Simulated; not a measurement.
# Simulated STM of Rh(100)-c(2x2)-Pb surface alloy, part 3 of 3

What would an STM show on Rh(100)-c(2x2)-Pb surface alloy at several biases?

Plane-wave DFT, LDA, built-in PAW (the session's first sound run).

So far, work function, upper face (eV): step 2 (relaxing the slab) 4.41; step 3 (band densities for the images) 4.40.

**5. Varying the input: efield.ramp_width = 0.15**

Level of this step: plane-wave DFT, LDA, built-in PAW; Tersoff-Hamann images.

Another changed input: it repeats the earlier run that gave the images with efield.ramp_width from 0.06 to 0.15; its output block differs too.

Input file input.yaml:

```yaml
crystal:
  lattice:
    - [3.8, 0.0, 0.0]
    - [0.0, 3.8, 0.0]
    - [0.0, 0.0, 23.064]
  atoms:
    - { symbol: Rh, position: [0.0, 0.5, 0.3685397156] }
    - { symbol: Rh, position: [0.5, 0.0, 0.3685397156] }
    - { symbol: Rh, position: [0.0, 0.0, 0.4509191814] }
    - { symbol: Rh, position: [0.5, 0.5, 0.4509191814] }
    - { symbol: Rh, position: [0.0, 0.5, 0.5294569041] }
    - { symbol: Rh, position: [0.5, 0.0, 0.5294569041] }
    - { symbol: Rh, position: [0.0, 0.0, 0.61087439] }
    - { symbol: Pb, position: [0.5, 0.5, 0.6312391159] }
kpoints:
  mp_grid: { grid: [16, 16, 1] }
hamiltonian:
  xc: lda
scf:
  occupations: { method: fermi_dirac, width: 0.05 }
  convergence: { dr2_threshold: 1.0e-09 }
  n_extra_bands: 18
efield:
  axis: 3
  dipole_correction: true
  ramp_position: 0.97
  ramp_width: 0.15
output:
  band_densities: [{ e_range: [-0.5, 0] }, { e_range: [0, 0.5] }]
  write_potential: true
  write_density: true
  volumetric_format: npy
```

Started as:

```console
dft run input.yaml --threads 2 --pin off --max-ram 3072MiB --backend cpu --events-out ev --progress --plain --runs-dir out
```

Numbers of over 12 decimals in the logs are rounded to 6 here.

What it wrote:

```text
[...]
Crystal: 8 atoms, lattice volume = 333.044 Å³
Basis set: ecut = 420 eV, 6501 PW (Γ)
Bands: 85, of which v1, the nominal top of the filled ones, is band 67 counted from 1 (66 counted from 0)
Symmetry: 8 space group operations
[...]
k-points: 45 of 256
[...]
SCF iter   1: F=—  HF=-55549.310595 eV  |F-HF|=—  |Δ(HF+E_count)|=         —  Δρ=1.49e-2  dr2=4.92e0  ethr=1.77e-3  p=0.090 e·Å  D=4.90e-2 V/Å  ΔV_dip=-1.13 eV  dr2_dipole=1.48e0  V_vac-E_F(+/−)=3.96/5.10 eV  ⟨swp⟩=8.6  Hψ=18816  notcnv=0  defer=130
[...]
SCF iter  12: F=-55549.140782 eV  HF=-55549.140782 eV  |F-HF|=3.68e-9  |Δ(HF+E_count)|=   2.24e-8  Δρ=2.69e-7  dr2=3.33e-10  ethr=1.00e-12  p=0.077 e·Å  D=4.20e-2 V/Å  ΔV_dip=-0.97 eV  dr2_dipole=2.28e-12  V_vac-E_F(+/−)=4.40/5.37 eV  ⟨swp⟩=14.8  Hψ=14683  notcnv=0
SCF 1 converged in 12 iterations: F = -55549.140782 eV  dr2 = 3.33e-10
[...]
SCF converged after 12 iterations
Free energy (F): -55549.140782 eV
[...]
Internal energy: -55549.056828 eV  (E = F + TS)
E sigma→0 (E₀):  -55549.098805 eV
Entropy (-TS):   -0.083954 eV (-10.494 meV/atom)
Fermi energy:    4.291848 eV
Dipole field:    D = 0.042042 V/Å  (p = 0.077378 e·Å, saw-weighted, corrected)
Work function:   Φ+ = 4.3989 eV   Φ− = 5.3685 eV
[...]
--- Band table (eV; the first three rows and the last of 45) ---
  k-point 0: bands = [... 63 lower, 4.3362, 4.3653, 4.6685, 4.9091, 4.9154, 4.9154, 5.2111, 5.3589, ... 14 higher]
  k-point 1: bands = [... 63 lower, 4.3128, 4.3823, 4.6316, 4.7339, 4.8935, 4.9111, 5.0923, 5.2685, ... 14 higher]
  k-point 2: bands = [... 63 lower, 4.2343, 4.4551, 4.5530, 4.6182, 4.7303, 4.9183, 4.9364, 5.0836, ... 14 higher]
  k-point 44: bands = [... 63 lower, 4.0270, 4.1115, 4.5038, 4.5038, 4.6686, 4.8652, 5.0828, 5.0828, ... 14 higher]
--- Band densities, each state counted as filled ---
  window                                       electrons  max residual (eV)  cut levels
  e_range: [-0.5, 0]                            5.531250             4.3e-6           0
  e_range: [0, 0.5]                             5.906250             4.6e-5           0
```

Elapsed: 3.2 min, on 2 threads of Arm Neoverse N1, shared host; peak memory 1.5 GiB.

Numbers from this step:

- work function, lower face: 5.368 eV
- step between the vacuum levels: -0.9696 eV

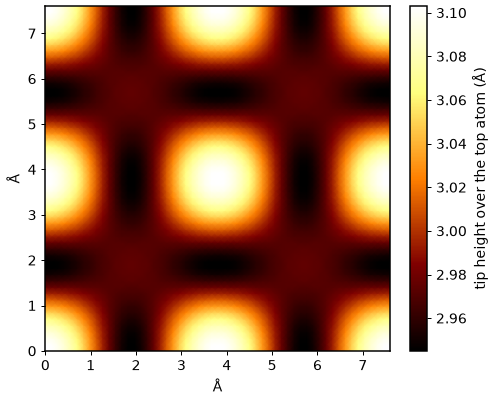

Tip height over the top atom over a1 and a2. Constant current at the density 1.256e-04 e/Å^3, sample bias -0.5 V. The cell is repeated, with its origin at the lower left corner.

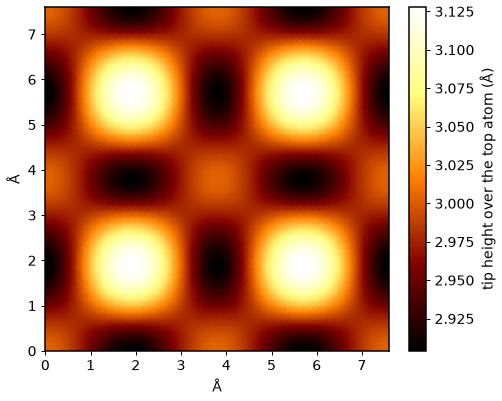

Tip height over the top atom over a1 and a2. Constant current at the density 2.166e-04 e/Å^3, sample bias +0.5 V. The cell is repeated, with its origin at the lower left corner.

| quantity | this run | earlier run | difference |
| --- | --- | --- | --- |
| work function, upper face (eV) | 4.399 | 4.399 | 2.9e-5 |
| work function, lower face (eV) | 5.368 | 5.369 | -8.2e-5 |
| dipole along the normal (e·Å) | 0.07738 | 0.07738 | -4.6e-6 |
| decay constant at -0.5 V (Å⁻¹) | 1.207 | 1.207 | -1.8e-6 |
| corrugation at -0.5 V, setpoint from 3 Å (Å) | 0.1603 | 0.1603 | 4.5e-8 |
| decay constant at +0.5 V (Å⁻¹) | 1.143 | 1.143 | -2.2e-6 |
| corrugation at +0.5 V, setpoint from 3 Å (Å) | 0.2271 | 0.2271 | -4.6e-7 |

Nothing in the table moves by 0.01 in its unit (for the dipole 0.5 % and 5e-5 e·Å).

**6. What came out**

* work function: 4.40 eV
* filled states, sample bias -0.1 V, setpoint the mean density at 3 Å: corrugation 0.14 Å, highest over Pb
* filled states, sample bias -0.1 V, setpoint the mean density at 4.5 Å: corrugation 0.051 Å, highest over Rh
* filled states, sample bias -0.5 V, setpoint the mean density at 3 Å: corrugation 0.16 Å, highest over Rh
* filled states, sample bias -0.5 V, setpoint the mean density at 4.5 Å: corrugation 0.14 Å, highest over Rh
* filled states, sample bias -1 V, setpoint the mean density at 3 Å: corrugation 0.14 Å, highest over Rh
* filled states, sample bias -1 V, setpoint the mean density at 4.5 Å: corrugation 0.10 Å, highest over Rh
* empty states, sample bias +0.1 V, setpoint the mean density at 3 Å: corrugation 0.18 Å, highest over Rh
* empty states, sample bias +0.1 V, setpoint the mean density at 4.5 Å: corrugation 0.14 Å, highest over Rh
* empty states, sample bias +0.5 V, setpoint the mean density at 3 Å: corrugation 0.23 Å, highest over Pb
* empty states, sample bias +0.5 V, setpoint the mean density at 4.5 Å: corrugation 0.044 Å, highest over Pb
* empty states, sample bias +1 V, setpoint the mean density at 3 Å: corrugation 0.14 Å, highest over Pb
* empty states, sample bias +1 V, setpoint the mean density at 4.5 Å: corrugation 0.055 Å, highest over Rh

The bright spots lie over Pb or, by bias and height, over Rh in the filled states and over Rh or, by bias and height, over Pb in the empty states, with corrugations from 0.044 to 0.23 Å. Between 3 and 5 Å the density falls as exp(−2κz) with κ from 1.08 to 1.22 Å⁻¹, so the current drops by a factor of 8.7 to 11 per ångström. Windows of 0.1 eV or less hold few states of the mesh, so their images are sensitive to sampling. The Tersoff-Hamann model takes an s-wave tip and leaves out forces between tip and sample. The in-plane cell was held at the value typed in, not relaxed. Spin-orbit coupling is left out, which matters for the bands of elements this heavy.

[Logs are printed without paths, hosts, clocks, repeated set-up lines and the standing remarks that a program may print on its own settings, such as how far it seeks lower states.]

[Hosts, paths, dates, database ids (printed as entryN), source tags and the programs' standing remarks are cut or masked in the printed files.]
